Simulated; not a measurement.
# TeWS (2H monolayer (Janus)): converging the G0W0 gap

How do accuracy and time trade against each other in G0W0 on TeWS (2H monolayer (Janus))?

Program: an electronic-structure code. Level of theory: G0W0 on PBEsol, plane waves, PAW; PAW set soft_1. Results are calculated unless marked as measured.

## Step 1: The structure

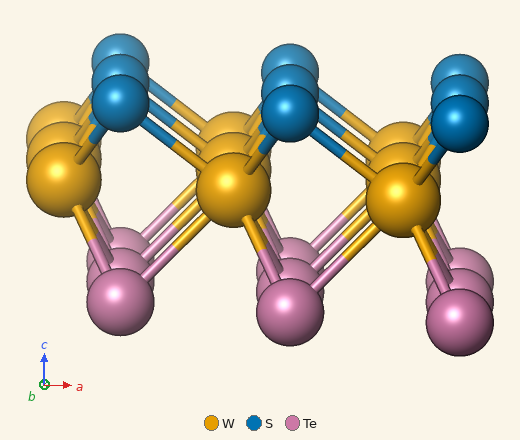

The starting structure, seen nearly edge on (tungsten orange, sulfur blue, tellurium pink). 3×3×1 cells are drawn.

The cell holds 3 atoms: 1 W, 1 S and 1 Te. Its edges and angles: a = 3.317 Å, b = 3.317 Å, c = 30.000 Å, α = 90.0°, β = 90.0°, γ = 120.0°. Vacuum lies along c.

The structure was relaxed with PBEsol. The runs that relaxed it are not among those shown. Spin-orbit coupling is left out unless a step names it. The Coulomb interaction is cut off across the vacuum.

## Step 2: 91 empty bands, screening to 27 eV

Now the one-shot GW correction: screening in the RPA, then the self-energy of the levels asked for. This step takes PAW set soft_1 files.

Input file input.yaml:

```yaml
crystal:
  lattice:
    - [3.3167093228, 0.0, 0.0]
    - [-1.6583546614, 2.8723545305, 0.0]
    - [0.0, 0.0, 30.0]
  atoms:
    - { symbol: W, position: [0.3333333333, 0.6666666667, 0.5071411286] }
    - { symbol: S, position: [0.6666666667, 0.3333333333, 0.5563709437] }
    - { symbol: Te, position: [0.6666666667, 0.3333333333, 0.4436290563] }
  periodic: [true, true, false]
kpoints:
  mp_grid: { grid: [6, 6, 1] }
hamiltonian:
  xc: pbesol
  pseudopotentials: { kind: paw, paw: { folder: soft_1 }, xc_functional: pbe }
scf:
  occupations: { method: fixed }
gw:
  n_empty_bands: 91
  ecut_chi: 27.0
  qp_bands: [v2, c2]
  qp_kpoints: band_edges
  screening: { model: contour_deformation }
```

Command:

```bash
> dft run input.yaml --threads 4 --pin off --max-ram 17510MiB --backend cpu --events-out ev --progress --plain --runs-dir out
```

Numbers of over 12 decimals in the logs are rounded to 6 here.

Output:

```text
Engine: dft, aarch64-unknown-linux-gnu
Pseudopotentials: kind: paw
Pseudopotential: W, paw, valence charge 14, recommended cutoff 420 eV (normal), soft_1/W.paw
Pseudopotential: S, paw, valence charge 6, recommended cutoff 420 eV (normal), soft_1/S.paw
Pseudopotential: Te, paw, valence charge 16, recommended cutoff 420 eV (normal), soft_1/Te.paw
Functional definition: PBEsol
  exchange = pbesol_x
  correlation = pbesol_c
Crystal: 3 atoms, lattice volume = 285.803 Å³
Basis set: ecut = 420 eV, 5657 PW (Γ)
Bands: 22, of which v1, the nominal top of the filled ones, is band 18 counted from 1 (17 counted from 0)
Symmetry: 6 space group operations
Space group: P3m1 (ITA 156), of the structure as read, at distance tolerance 6.6e-5 Å
k-points: 7 of 36 (time reversal used)
Non-local potential: W, projectors of the file, l = 0: 3, l = 1: 2, l = 2: 2, l = 3: 1
Non-local potential: S, projectors of the file, l = 0: 2, l = 1: 2, l = 2: 1
Non-local potential: Te, projectors of the file, l = 0: 2, l = 1: 2, l = 2: 2, l = 3: 1
PAW form: soft (Blöchl's): semilocal exchange-correlation on the pseudo side does not see the compensation charge
PAW frozen core: W, regenerated for the run's functional, and the local potential with it (the file was generated under x = pbe(κ = 0.804, μ = 0.219515), c = pbe(β = 0.066725))
PAW frozen core: S, regenerated for the run's functional, and the local potential with it (the file was generated under x = pbe(κ = 0.804, μ = 0.219515), c = pbe(β = 0.066725))
PAW frozen core: Te, regenerated for the run's functional, and the local potential with it (the file was generated under x = pbe(κ = 0.804, μ = 0.219515), c = pbe(β = 0.066725))
PAW one-centre angular grid: W, 590 points (default); XC on 64 Gauss nodes
PAW one-centre angular grid: S, 110 points (default); XC on 64 Gauss nodes
PAW one-centre angular grid: Te, 590 points (default); XC on 64 Gauss nodes
Initial density: superposition of atomic densities (neutral atoms: chi_scale 0, normalization atom)
Initial wavefunctions: pseudopotential atomic-orbital guess
Functional: x = pbesol(κ = 0.804, μ = 0.123457), c = pbesol(β = 0.046)
SCF iter   1: F=—  HF=-18045.848784 eV  |F-HF|=—  |Δ(HF+E_count)|=         —  Δρ=1.70e-2  dr2=3.58e0  ethr=3.10e-3  ⟨swp⟩=7.3  Hψ=932  notcnv=0  defer=13
preconditioner: auto → Resta (q_TF=auto, 1.932 Å⁻¹)  ε∞=2.3  [insulator: Δε(μ)=1.354 eV  Ē_g=8.219 eV  n_scr=18 (ndim 8)  ℏωp=9.3 eV  f_vac=0.748  ε∞_Penn≈2.3  vacuum switching on, ρ_ref=4.9e-3 e/Å³]
SCF iter   2: F=—  HF=-18046.028285 eV  |F-HF|=—  |Δ(HF+E_count)|=   1.80e-1  Δρ=1.60e-2  dr2=8.49e0  ethr=3.10e-3  ⟨swp⟩=7.0  Hψ=532  notcnv=0  defer=11  recentre
SCF iter   3: F=—  HF=-18045.450935 eV  |F-HF|=—  |Δ(HF+E_count)|=   5.77e-1  Δρ=1.03e-2  dr2=9.56e-1  ethr=3.10e-3  ⟨swp⟩=6.3  Hψ=458  notcnv=0  defer=13
SCF iter   4: F=—  HF=-18045.302914 eV  |F-HF|=—  |Δ(HF+E_count)|=   1.48e-1  Δρ=2.65e-3  dr2=1.47e-2  ethr=2.65e-3  ⟨swp⟩=3.3  Hψ=286  notcnv=0  defer=13
SCF iter   5: F=—  HF=-18045.303413 eV  |F-HF|=—  |Δ(HF+E_count)|=   4.99e-4  Δρ=1.01e-3  dr2=5.60e-3  ethr=4.08e-5  ⟨swp⟩=4.4  Hψ=420  notcnv=0  defer=14
SCF iter   6: F=—  HF=-18045.302842 eV  |F-HF|=—  |Δ(HF+E_count)|=   5.71e-4  Δρ=3.14e-4  dr2=5.30e-4  ethr=1.55e-5  ⟨swp⟩=4.1  Hψ=280  notcnv=0  defer=14
SCF iter   7: F=—  HF=-18045.302861 eV  |F-HF|=—  |Δ(HF+E_count)|=   1.99e-5  Δρ=1.40e-4  dr2=7.18e-5  ethr=1.47e-6  ⟨swp⟩=3.9  Hψ=377  notcnv=0  defer=14
SCF iter   8: F=—  HF=-18045.302880 eV  |F-HF|=—  |Δ(HF+E_count)|=   1.82e-5  Δρ=5.51e-5  dr2=9.15e-6  ethr=1.99e-7  ⟨swp⟩=2.9  Hψ=255  notcnv=0  defer=14
SCF iter   9: F=—  HF=-18045.302887 eV  |F-HF|=—  |Δ(HF+E_count)|=   7.55e-6  Δρ=1.08e-5  dr2=4.43e-7  ethr=2.54e-8  ⟨swp⟩=3.7  Hψ=344  notcnv=0  defer=14
SCF iter  10: F=—  HF=-18045.302888 eV  |F-HF|=—  |Δ(HF+E_count)|=   5.20e-7  Δρ=3.69e-6  dr2=1.48e-7  ethr=2.78e-10  ⟨swp⟩=14.6  Hψ=1093  notcnv=0
SCF iter  11: F=-18045.302888 eV  HF=-18045.302888 eV  |F-HF|=2.52e-8  |Δ(HF+E_count)|=   1.03e-8  Δρ=1.21e-6  dr2=2.73e-8  ethr=2.78e-10  ⟨swp⟩=2.7  Hψ=319  notcnv=0
SCF 1 converged in 11 iterations: F = -18045.302888 eV  dr2 = 2.73e-8
  greatest PAW one-centre occupation: 0.999 electrons in one spin orbital (limit 2), on the W atom at site 0 (counted from 0), in its partial waves of l = 0
NSCF: frozen V_eff on 7 k-points
G₀W₀ screening: q 1/7
[... further progress lines ...]
SCF converged after 11 iterations
Free energy (F): -18045.302888 eV
Harris-Foulkes:  -18045.302888 eV  (|F-HF|=2.52e-8)
Internal energy: -18045.302888 eV  (E = F + TS)
E sigma→0 (E₀):  -18045.302888 eV
Fermi energy:    -5.085993 eV
--- Per-component energies (eV) ---
  E_band       = -1020.292682
  E_kinetic    = 702.417178
  E_local      = -75206.994446  (includes V_loc(G=0)·N_el)
  E_nonlocal   = 81.377729
  E_hartree    = 37195.632278
  E_xc         = -476.040647
  E_vxc        = -416.459152  (∫ρ·V_xc dr)
  E_paw        = -13638.078081  (= ΣΔE_a)
  E_vpaw       = -571.892514  (= ΣTr[D̂ρ^β])
  E_aug_tail   = 0.000231  (compensation charges beyond the density's cutoff)
  E_ewald      = 33295.724253
  E_core_change = 0.658618  (= ΣΔE_core)
  E_smearing   = -0.000000  (= −TS)
  E_closure    = 0.000000  (closes the sum)
  Σ components = -18045.302888   (vs F -18045.302888, Δ=0.00e0)
--- Band table (eV; the first three rows and the last of 7) ---
  k-point 0: bands = [... 14 lower, -7.8828, -5.9748, -5.9748, -5.0860, -2.2810 (-2.2810°), -2.2810 (-2.2810°), -1.3575, -1.2201]
  k-point 1: bands = [... 14 lower, -7.8289, -6.6763, -6.2382, -5.3630, -2.9864, -2.3420, -2.2919, -1.3419]
  k-point 2: bands = [... 14 lower, -8.1105, -7.2798, -6.1787, -5.9946, -3.4577, -2.8330, -1.6650, -0.8760]
  k-point 6: bands = [... 14 lower, -8.7683, -8.6075, -7.2903, -5.3802, -3.6986, -2.6184, -1.6320, -0.3554]
  ° read free of the cell's end (the report's vacuum.weakly_bound_levels)
--- G₀W₀: contour deformation, 6 samples at zero and on the imaginary axis and 2 off it, 36 q-points, 91 empty bands' worth ---
  eigenvalues of the whole cell's RPA ε∞ on this k-mesh (on a slab, of 1 + 4πα/V) = 1.1832, 4.5368, 4.5368; static W/v taken at q = 0 is 0.430532
  gw.qp_kpoints: band_edges: 7 of 7 stored k-points solved, in 1 pass; an edge of the gap read off the rows below is read off those points alone
    ik  band        ε_KS         Σx   Σc(E_QP)       V_xc       Z   E_QP_lin       E_QP  E_QP is
     0    17     -5.9748   -19.7649     1.5437   -18.7653  0.7373    -5.4375    -5.4308  root
     0    18     -5.0860   -17.6605     1.2848   -16.7118  0.7365    -4.7524    -4.7500  root
     0    19     -2.2810   -13.7313    -3.3681   -18.2395  0.7321    -1.0754    -1.1408  root
     0    20     -2.2810   -13.7313    -3.3681   -18.2395  0.7321    -1.0754    -1.1408  root
     1    17     -6.2382   -19.3603     1.6666   -18.1933  0.7344    -5.7451    -5.7387  root
     1    18     -5.3630   -18.3306     1.5507   -17.1480  0.7335    -4.9981    -4.9949  root
     1    19     -2.9864   -12.5077    -3.0679   -16.6222  0.7479    -1.8911    -1.9399  root
     1    20     -2.3420   -13.2235    -3.5285   -17.8573  0.7386    -1.1788    -1.2368  root
     2    17     -6.1787   -18.1397     1.8891   -16.5673  0.7223    -5.8653    -5.8620  root
     2    18     -5.9946   -18.4632     1.7596   -17.1067  0.7444    -5.5954    -5.5914  root
     2    19     -3.4577   -13.0951    -3.1829   -17.3162  0.7433    -2.3706    -2.4196  root
     2    20     -2.8330   -14.8812    -3.3394   -19.3866  0.7311    -1.5965    -1.6670  root
     3    17     -6.0507   -17.6575     1.8641   -16.0496  0.7309    -5.7964    -5.7945  root
     3    18     -5.7516   -17.6389     1.8096   -16.1562  0.7527    -5.4272    -5.4247  root
     3    19     -2.9384   -12.4754    -3.4948   -16.9687  0.7363    -1.8927    -1.9399  root
     3    20     -2.7880   -16.3063    -3.7347   -21.2830  0.7212    -1.4545    -1.5460  root
     4    17     -6.7951   -17.7458     2.0723   -15.9044  0.7363    -6.5657    -6.5642  root
     4    18     -5.5725   -18.6981     1.6592   -17.4467  0.7353    -5.1686    -5.1647  root
     4    19     -3.7184   -13.1583    -2.8790   -17.0755  0.7483    -2.6378    -2.6802  root
     4    20     -2.8221   -14.0133    -3.4785   -18.6263  0.7334    -1.6218    -1.6876  root
     5    17     -7.1117   -18.1943     2.5763   -15.7548  0.7246    -6.9759    -6.9750  root
     5    18     -5.6048   -17.9656     1.3720   -17.0122  0.7377    -5.1902    -5.1862  root
     5    19     -3.3517   -13.7458    -3.1332   -17.9343  0.7391    -2.2473    -2.2965  root
     5    20     -2.5839   -15.6606    -3.8364   -20.7089  0.7176    -1.2875    -1.3720  root
     6    17     -7.2903   -18.8660     2.7106   -16.3259  0.7137    -7.1207    -7.1198  root
     6    18     -5.3802   -17.8173     0.9571   -17.3424  0.7397    -4.9026    -4.8979  root
     6    19     -3.6986   -15.2264    -3.1085   -19.5152  0.7358    -2.4522    -2.5183  root
     6    20     -2.6184   -13.0126    -3.3903   -17.4595  0.7387    -1.5111    -1.5618  root
```

It took 19 s on 4 threads of Arm Neoverse V2, shared host; peak memory 0.93 GiB; 69 s of CPU time.

Reading the cycles: dr2 is the Hartree energy of the density residual (eV), the measure of convergence; HF is the Harris–Foulkes estimate of the energy, which meets the free energy F at convergence.

This step gave:

```
bands summed                                 : 109
plane waves in the screening matrix          : 115
q-points in the mesh                         : 36
G0W0 gap on the mesh                         : 2.070 eV
k of the valence top                         : 0, 0, 0
k of the conduction bottom                   : 0.1667, 0.1667, 0
starting gap on the mesh                     : 1.368 eV
Z at the valence top                         : 0.7365
Z at the conduction bottom                   : 0.7483
least direct G0W0 gap on the computed points : 2.380 eV
```

The gap on the mesh goes from 1.37 eV to 2.07 eV, a correction of +0.70 eV. Between the two edge states, bare exchange in place of the xc potential would open the gap by 4.87 eV, and correlation takes back 4.16 eV.

## Step 3: 257 empty bands, screening to 54 eV

Bands and screening cutoff are moved together, since each hides the error of the other.

Edit input.yaml of step 2 so:

```diff
@@ -18,4 +18,4 @@
 gw:
-  n_empty_bands: 91
-  ecut_chi: 27.0
+  n_empty_bands: 257
+  ecut_chi: 54.0
   qp_bands: [v2, c2]
```

Output:

```text
[...]
Crystal: 3 atoms, lattice volume = 285.803 Å³
Basis set: ecut = 420 eV, 5657 PW (Γ)
Bands: 22, of which v1, the nominal top of the filled ones, is band 18 counted from 1 (17 counted from 0)
Symmetry: 6 space group operations
[...]
k-points: 7 of 36 (time reversal used)
[...]
SCF iter   1: F=—  HF=-18045.848784 eV  |F-HF|=—  |Δ(HF+E_count)|=         —  Δρ=1.70e-2  dr2=3.58e0  ethr=3.10e-3  ⟨swp⟩=7.3  Hψ=932  notcnv=0  defer=13
[...]
SCF iter  11: F=-18045.302888 eV  HF=-18045.302888 eV  |F-HF|=2.52e-8  |Δ(HF+E_count)|=   1.03e-8  Δρ=1.21e-6  dr2=2.73e-8  ethr=2.78e-10  ⟨swp⟩=2.7  Hψ=319  notcnv=0
SCF 1 converged in 11 iterations: F = -18045.302888 eV  dr2 = 2.73e-8
[...]
NSCF: frozen V_eff on 7 k-points
G₀W₀ screening: q 1/7
[... further progress lines ...]
SCF converged after 11 iterations
Free energy (F): -18045.302888 eV
[...]
Internal energy: -18045.302888 eV  (E = F + TS)
E sigma→0 (E₀):  -18045.302888 eV
Fermi energy:    -5.085993 eV
[...]
--- Band table (eV; the first three rows and the last of 7) ---
  k-point 0: bands = [... 14 lower, -7.8828, -5.9748, -5.9748, -5.0860, -2.2810 (-2.2810°), -2.2810 (-2.2810°), -1.3575, -1.2201]
  k-point 1: bands = [... 14 lower, -7.8289, -6.6763, -6.2382, -5.3630, -2.9864, -2.3420, -2.2919, -1.3419]
  k-point 2: bands = [... 14 lower, -8.1105, -7.2798, -6.1787, -5.9946, -3.4577, -2.8330, -1.6650, -0.8760]
  k-point 6: bands = [... 14 lower, -8.7683, -8.6075, -7.2903, -5.3802, -3.6986, -2.6184, -1.6320, -0.3554]
  ° read free of the cell's end (the report's vacuum.weakly_bound_levels)
[...]
0    17     -5.9748   -19.7649     1.1454   -18.7653  0.7286    -5.8296    -5.8291  root
     0    18     -5.0860   -17.6605     0.9439   -16.7118  0.7280    -5.0909    -5.0909  root
     0    19     -2.2810   -13.7313    -3.7368   -18.2395  0.7205    -1.4858    -1.5095  root
     0    20     -2.2810   -13.7313    -3.7368   -18.2395  0.7205    -1.4858    -1.5095  root
     1    17     -6.2382   -19.3603     1.2749   -18.1933  0.7259    -6.1307    -6.1304  root
     1    18     -5.3630   -18.3306     1.2011   -17.1480  0.7242    -5.3445    -5.3445  root
     1    19     -2.9864   -12.5077    -3.4131   -16.6222  0.7403    -2.2665    -2.2850  root
     1    20     -2.3420   -13.2235    -3.8786   -17.8573  0.7284    -1.5648    -1.5869  root
[...]
6    17     -7.2903   -18.8660     2.4027   -16.3259  0.7110    -7.4276    -7.4277  root
     6    18     -5.3802   -17.8173     0.5667   -17.3424  0.7312    -5.2886    -5.2883  root
     6    19     -3.6986   -15.2264    -3.4983   -19.5152  0.7261    -2.8877    -2.9081  root
     6    20     -2.6184   -13.0126    -3.7301   -17.4595  0.7310    -1.8811    -1.9015  root
```

Wall time 70 s (4 threads); peak memory 2.1 GiB; 4.5 min of CPU time.

This step gave:

```
bands summed                                 : 275
plane waves in the screening matrix          : 209
q-points in the mesh                         : 36
G0W0 gap on the mesh                         : 2.069 eV
k of the valence top                         : 0, 0, 0
k of the conduction bottom                   : 0.1667, 0.1667, 0
starting gap on the mesh                     : 1.368 eV
Z at the valence top                         : 0.7280
Z at the conduction bottom                   : 0.7404
least direct G0W0 gap on the computed points : 2.380 eV
```

Against the run with 6×6×1 mesh, 91 empty bands, screening to 27 eV, PAW set soft_1 files, the gap moves by −0.001 eV.

## Step 4: 554 empty bands, screening to 90 eV

Edit input.yaml of step 3 so:

```diff
@@ -17,5 +17,6 @@
   occupations: { method: fixed }
+  convergence: { dr2_threshold: 1.0e-10 }
 gw:
-  n_empty_bands: 257
-  ecut_chi: 54.0
+  n_empty_bands: 554
+  ecut_chi: 90.0
   qp_bands: [v2, c2]
```

Output:

```text
[...]
Crystal: 3 atoms, lattice volume = 285.803 Å³
Basis set: ecut = 420 eV, 5657 PW (Γ)
Bands: 22, of which v1, the nominal top of the filled ones, is band 18 counted from 1 (17 counted from 0)
Symmetry: 6 space group operations
[...]
k-points: 7 of 36 (time reversal used)
[...]
1    20     -2.3419   -13.2235    -4.1003   -17.8573  0.7237    -1.7976    -1.8085  root
[...]
6    17     -7.2902   -18.8660     2.1520   -16.3259  0.7064    -7.6794    -7.6782  root
     6    18     -5.3801   -17.8174     0.3418   -17.3425  0.7273    -5.5136    -5.5132  root
     6    19     -3.6985   -15.2265    -3.7347   -19.5152  0.7206    -3.1355    -3.1446  root
     6    20     -2.6183   -13.0126    -3.9297   -17.4595  0.7270    -2.0911    -2.1011  root
[key lines of the parts left out:]
SCF converged after 14 iterations
Free energy (F): -18045.302888 eV
Fermi energy:    -5.085951 eV
```

Elapsed: 5.7 min, on 4 threads; peak memory 5.6 GiB.

Numbers from this step:

| Property | Result |
| --- | --- |
| bands summed | 572 |
| plane waves in the screening matrix | 593 |
| G0W0 gap on the mesh | 2.074 eV |
| k of the valence top | 0, 0, 0 |
| k of the conduction bottom | 0.1667, 0.1667, 0 |
| starting gap on the mesh | 1.368 eV |
| least direct G0W0 gap on the computed points | 2.369 eV |

Against the run with 6×6×1 mesh, 257 empty bands, screening to 54 eV, PAW set soft_1 files, the gap moves by +0.005 eV.

## Step 5: 1017 empty bands, screening to 135 eV

Edit input.yaml of step 4 so:

```diff
@@ -17,6 +17,5 @@
   occupations: { method: fixed }
-  convergence: { dr2_threshold: 1.0e-10 }
 gw:
-  n_empty_bands: 554
-  ecut_chi: 90.0
+  n_empty_bands: 1017
+  ecut_chi: 135.0
   qp_bands: [v2, c2]
```

Output:

```text
[...]
Crystal: 3 atoms, lattice volume = 285.803 Å³
Basis set: ecut = 420 eV, 5657 PW (Γ)
Bands: 22, of which v1, the nominal top of the filled ones, is band 18 counted from 1 (17 counted from 0)
Symmetry: 6 space group operations
[...]
k-points: 7 of 36 (time reversal used)
[...]
1    20     -2.3420   -13.2235    -4.2449   -17.8573  0.7222    -1.9475    -1.9531  root
[...]
6    17     -7.2903   -18.8660     1.9982   -16.3259  0.7043    -7.8365    -7.8321  root
     6    18     -5.3802   -17.8173     0.2055   -17.3424  0.7257    -5.6513    -5.6496  root
     6    19     -3.6986   -15.2264    -3.8763   -19.5152  0.7176    -3.2814    -3.2862  root
     6    20     -2.6184   -13.0126    -4.0576   -17.4595  0.7256    -2.2238    -2.2291  root
[key lines of the parts left out:]
SCF converged after 11 iterations
Free energy (F): -18045.302888 eV
Fermi energy:    -5.085993 eV
```

Elapsed: 25 min, on 4 threads; peak memory 12 GiB; 1.6 h of CPU time.

This step gave:

```yaml
bands_summed: 1035
plane_waves_in_the_screening_matrix: 1023
g0w0_gap_on_the_mesh: 2.086 eV
k_of_the_valence_top: 0, 0, 0
k_of_the_conduction_bottom: 0.1667, 0.1667, 0
starting_gap_on_the_mesh: 1.368 eV
least_direct_g0w0_gap_on_the_computed_points: 2.363 eV
```

Against the run with 6×6×1 mesh, 554 empty bands, screening to 90 eV, PAW set soft_1 files, the gap moves by +0.012 eV.

(Part 1 of 2 ends here.)

[Paths, hosts, dates, memory and timing lines, banners, echoed tables and standing remarks are left out of the program output.]

[Logs are printed without paths, hosts, clocks, repeated set-up lines and the standing remarks that a program may print on its own settings, such as how far it seeks lower states.]

[Runs of the session that timed out or met a known fault of the program may be left out.]

[Cells called generated may have been cut or substituted from an entry of the Crystallography Open Database or the Materials Project.]

[Hosts, paths, dates, database ids (printed as entryN), source tags and the programs' standing remarks are cut or masked in the printed files.]
